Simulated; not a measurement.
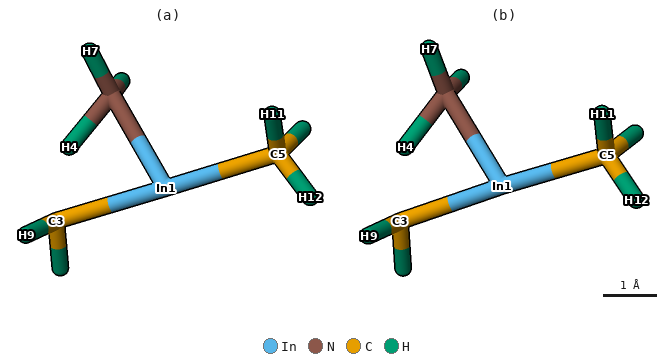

The structure of C2H8InN before (left) and after (right) a constrained relaxation, at one scale.

A stick model, seen at a tilt.

The reaction that was planned forms N2–H4 and breaks In1–N2, C3–H4 (atoms numbered from 1 in input order).

Computed with RKS PBE0-D4/def2-SVP. (held fixed: the distance between atoms 2 (N) and 4 (H), the distance between atoms 1 (In) and 2 (N), the distance between atoms 3 (C) and 4 (H), counting from 1; force threshold 0.04 eV/Å; at most 150 steps)

### Describe what moved and what it gained.

An H atom moves most after the best rigid fit: 0.19 Å. By element the largest moves are H 0.19 Å, C 0.16 Å, In 0.05 Å, N 0.04 Å. Near-neighbour distances that change, for instance: C–In 2.313 → 2.151 Å, C–In 2.255 → 2.119 Å, C–H 1.089 → 1.101 Å, H–N 1.015 → 1.022 Å. Bond angles that change, for instance: H–N–H 110.0° → 116.4°, In–N–H 125.6° → 122.5°, In–N–H 125.2° → 122.4°. The energy falls by 23.2 kJ/mol in 4 geometry steps. The largest force component left free by the constraints goes from 1.2 to 0.033 eV/Å. Cost: 6.5 s on 8 threads of Arm Neoverse V1, with other jobs on the host.
